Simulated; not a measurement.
```
CELL_PARAMETERS angstrom
3.00875 0.00000 0.00000
0.00000 3.00875 0.00000
0.00000 0.00000 3.35281
ATOMIC_POSITIONS crystal
Mn 0.00000 0.00000 0.00000
Pd 0.50000 0.50000 0.50000
```

Space group P4/mmm; a generated structure, not necessarily the stable one; spin-polarised.

Method: DFT PBE, scalar-relativistic, plane waves, PAW.

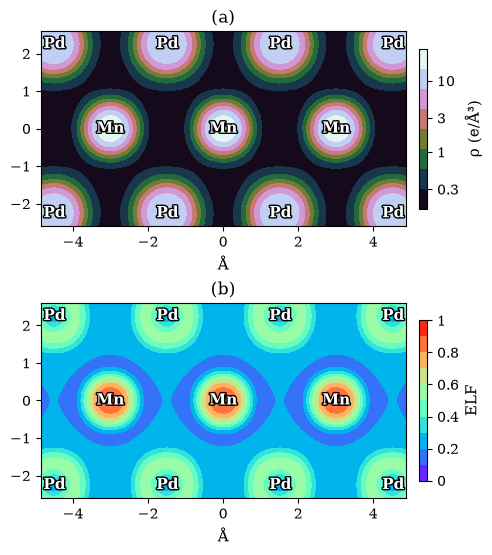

MnPd. (a) valence charge density (pseudo); (b) electron localisation function on the (101̄) plane of the conventional cell.

In a PAW calculation such maps are meaningful between the atoms, not at the nuclei.

### Read the bonding off the picture.

- The section cuts through Mn and Pd sites.
- Mn–Pd (2.71 Å): ρ at the midpoint is about 0.28 e/Å³; the ELF is about 0.25 at the midpoint (no localised pair shows between them).
- Pd–Pd (3.01 Å): ρ at the midpoint is about 0.23 e/Å³; the ELF is about 0.25 at the midpoint; no shared electron pair shows on this line.
- Mn–Mn (3.01 Å): ρ at the midpoint is about 0.16 e/Å³; the ELF is about 0.20 at the midpoint; no localised pair shows between them.
- Between the atoms the lowest density in this plane is 0.16 e/Å³.
- The features right at Mn and Pd lie inside the PAW spheres, where the map follows smoothed inner orbitals and isn't to be read closely.

Time and hardware: the run behind this (2 atoms in its input) took 13 s on one thread of AMD EPYC 9R45 (Zen 5). Launch command: `dft run input.yaml --threads 1 --pin off --max-ram 2560MiB --backend cpu --events-out ev --progress --plain --runs-dir out`. The host was shared, and the program was a development build.
